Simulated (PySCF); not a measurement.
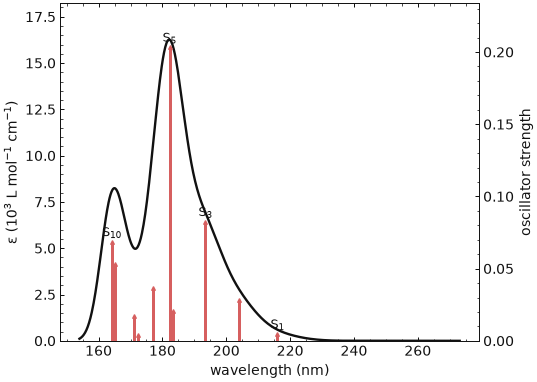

Vertical TDDFT excitations, B3LYP/def2-SVPD, PySCF, at a PBE0-D3(BJ)/def2-SVP geometry (no frequency check), gas phase. The lowest 10 singlet states are shown; each is broadened by a Gaussian of 1/e half-width 0.25 eV. Sticks give oscillator strengths (right axis).

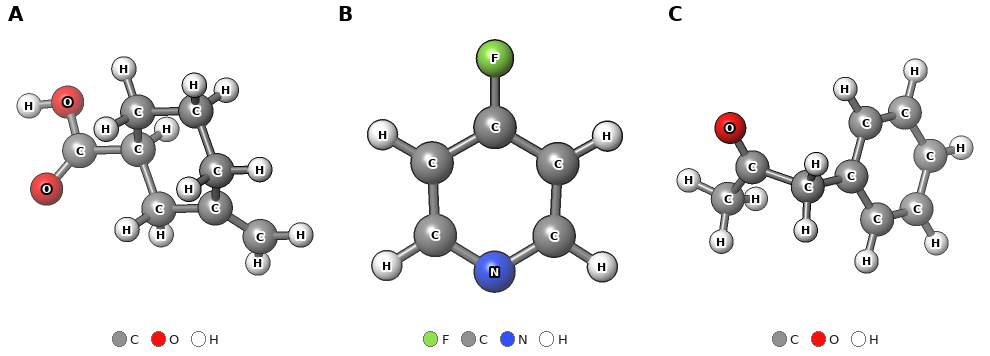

Which molecule gives this spectrum? The candidates are drawn in the second picture.

Structure A, C₈H₁₂O₂, SMILES C=C1CCC[C@H](C(=O)O)C1. Its lowest singlet lies at 5.74 eV (f = 0.005) and the brightest of those computed is S5 at 6.80 eV (182 nm), f = 0.203, mixed, the largest part being HOMO → LUMO+3 (32 %) (S4 lies within 0.06 eV, too close to order).

Caveats: states above the negative HOMO energy depend on the basis; one conformer of a flexible molecule; core orbitals are frozen in the response.

Time and hardware: 3 timed runs behind this (TDDFT B3LYP/def2-SVPD; inputs of 11 to 22 atoms) needed 82 s to 9 min of wall time each, on one thread (processor not recorded).
